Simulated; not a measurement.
# Zone-centre vibrations of BaPbO₃

BaPbO₃, orthorhombic, space group Imma (No. 74); a = 6.022 Å, b = 8.514 Å and c = 6.112 Å. Zone-centre modes computed with PBEsol by linear response (a plane-wave cutoff of 420 eV and 8 × 8 × 8 k-points), at the computed lattice constants. Each line is drawn with a width of 12 cm⁻¹, chosen for the plot; the lines are those of transverse modes, and the longitudinal ones of polar modes lie higher.

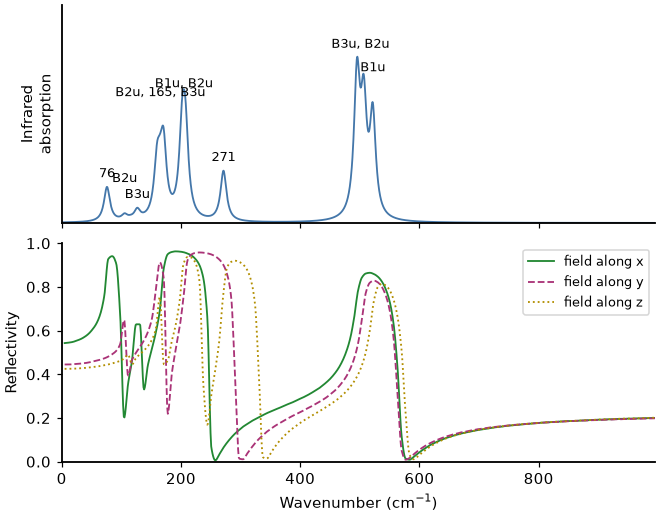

The primitive cell has ten atoms, so there are 27 optical modes at the zone centre; they fall on 27 frequencies. The strongest infrared line is the B3u one at 495.3 cm⁻¹. With the field along x more than 80 % of the light is reflected from about 75 to 95 cm⁻¹, from about 170 to 240 cm⁻¹ and from about 500 to 540 cm⁻¹: reststrahlen bands. The reflectivity treats each mode as an oscillator whose damping is assumed to be 2 % of its frequency.

Cost of the run (DFPT phonons, PBEsol, BaPbO3, 10 atoms, k-mesh 8×8×8, cutoff 420 eV): 27 min of wall time on 4 threads of Arm Neoverse V1, shared host.
